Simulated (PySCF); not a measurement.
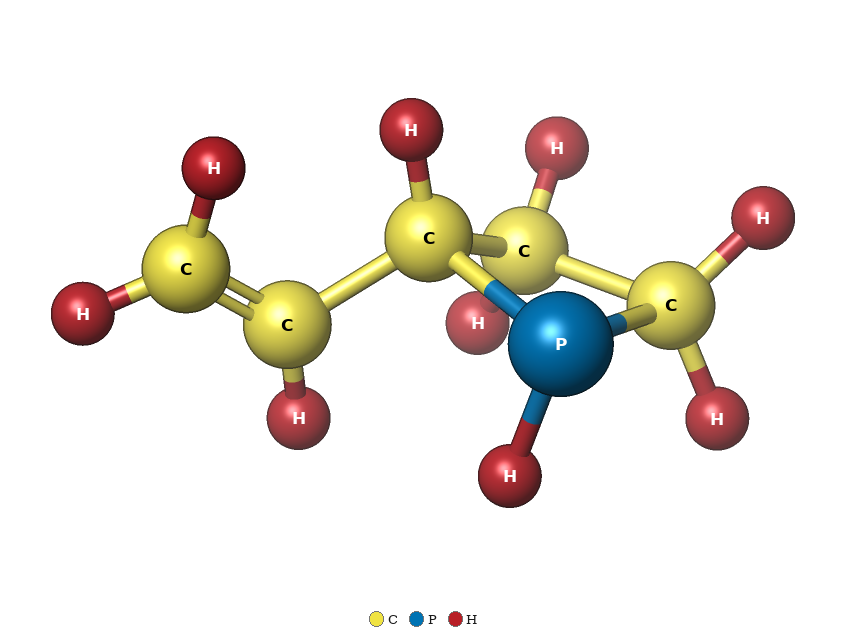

Orthographic view. Atoms fade into the background with distance from the viewer. Geometry: a distorted geometry made from a computed GFN2-xTB structure, not a minimum.

**Give the standard InChI.**

InChI=1S/C5H9P/c1-2-5-3-4-6-5/h2,5-6H,1,3-4H2/t5-,6+/m1/s1

Run time: the PBE0/pcSseg-1 NMR shielding run behind this (15 atoms in its input) needed 18 s (wall time) on one thread (processor not recorded).
